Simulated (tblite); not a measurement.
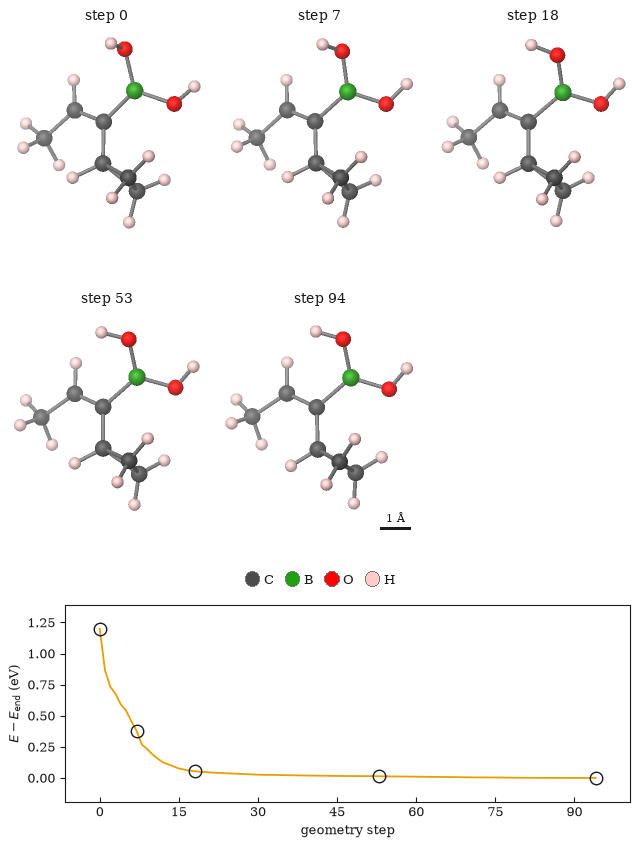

Frames of a relaxation of C$_{6}$H$_{11}$BO$_{2}$, marked on the history of the run. A ball-and-stick model, seen at a tilt.

Computed with GFN2-xTB geometry optimisation, gas phase in tblite. 

Describe the path.

Answer. Over 94 geometry steps the energy falls by 1.200 eV. The atom that moves furthest after the best rigid fit is an H atom (0.86 Å). Largest moves by element: H 0.86 Å, O 0.32 Å, C 0.24 Å, B 0.18 Å. Among the contacts that change: B–O 1.449 → 1.351 Å, C–H 1.134 → 1.083 Å, B–C 1.547 → 1.587 Å, C–H 1.110 → 1.080 Å. Bond angles that change, for instance: C–C–C 121.4° → 126.8°, B–C–C 125.8° → 120.8°, C–C–H 112.9° → 117.8°. Among other motions, torsion angles change about B–O by about 80°, B–O by about 45°. The run took 1.1 s on 1 thread of Arm Neoverse N1, with other jobs on the host. From step 0 to 7: an O atom moves most (0.30 Å), energy −0.822 eV. From step 7 to 18: an H atom moves most (0.31 Å), energy −0.325 eV. From step 18 to 53: an H atom moves most (0.26 Å), energy −0.040 eV. From step 53 to 94: an H atom moves most (0.27 Å), energy −0.014 eV.
